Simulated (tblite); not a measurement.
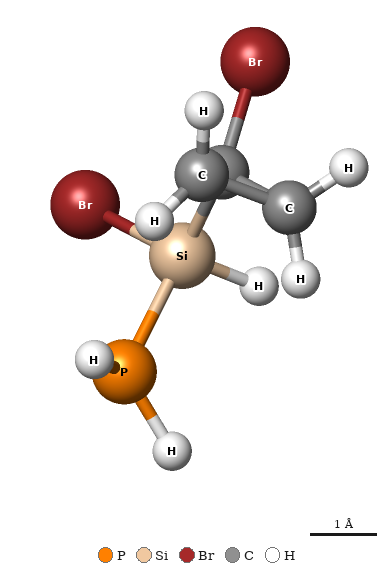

Starting structure of C₃H₇Br₂PSi. The picture is a ball-and-stick view, seen from a free direction.

Level of theory: tblite, GFN2-xTB geometry optimisation, gas phase.

```xyz
14

P     2.4011    0.2185   -0.3947
Si    0.6459    1.1092    0.5628
Br    0.7466    3.3255    0.1993
C    -0.9656    0.3555    0.1065
Br   -2.5322    1.3332    0.7165
C    -1.0275   -1.1511    0.3828
C    -1.1089   -0.6146   -1.0195
H     2.1265   -0.5006   -1.5961
H     3.3018   -0.4348    0.5154
H     0.8184    0.9304    2.0370
H    -1.9200   -1.4677    0.9362
H    -0.0772   -1.6006    0.7301
H    -2.1233   -0.6805   -1.4756
H    -0.2861   -0.8230   -1.7228
```

**Predict the outcome.**

The atom that moves furthest after the best rigid fit is H8 (2.45 Å). By element the largest moves are H 2.45 Å, Br 0.90 Å, P 0.59 Å, C 0.37 Å, Si 0.15 Å. Some distances before and after: P1–H9 1.437 → 1.382 Å, Si2–C4 1.837 → 1.889 Å, P1–Si2 2.189 → 2.236 Å, P1–H8 1.427 → 1.384 Å. Among the angles between lasting bonds that change: H8–P1–H9 115.1° → 92.8°, Si2–P1–H8 114.8° → 94.7°, Si2–P1–H9 114.2° → 94.5°. Among other motions, torsion angles change about Si2–C4 by about 40°. Over 149 geometry steps the energy falls by 114.6 kJ/mol. Cost: 2.8 s on 1 thread of Arm Neoverse N1, on a shared host.

The structure at the end:

```xyz
14

P     2.2531   -0.3562   -0.4077
Si    0.7624    1.0107    0.5469
Br    0.7595    2.9179   -0.6025
C    -0.9237    0.1948    0.2992
Br   -2.3240    1.0145    1.3897
C    -1.0383   -1.2784    0.0552
C    -1.3255   -0.3181   -1.0508
H     2.5474   -1.0367    0.7604
H     3.3151    0.5137   -0.2497
H     0.9163    1.4127    1.9419
H    -1.8646   -1.8103    0.5036
H    -0.1205   -1.8540    0.0146
H    -2.3499   -0.1861   -1.3667
H    -0.6078   -0.2253   -1.8563
```

The end point in the same view:

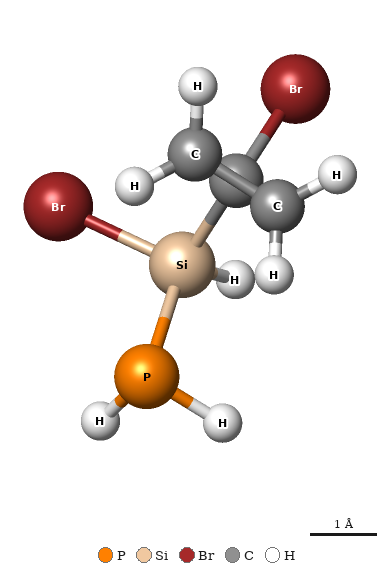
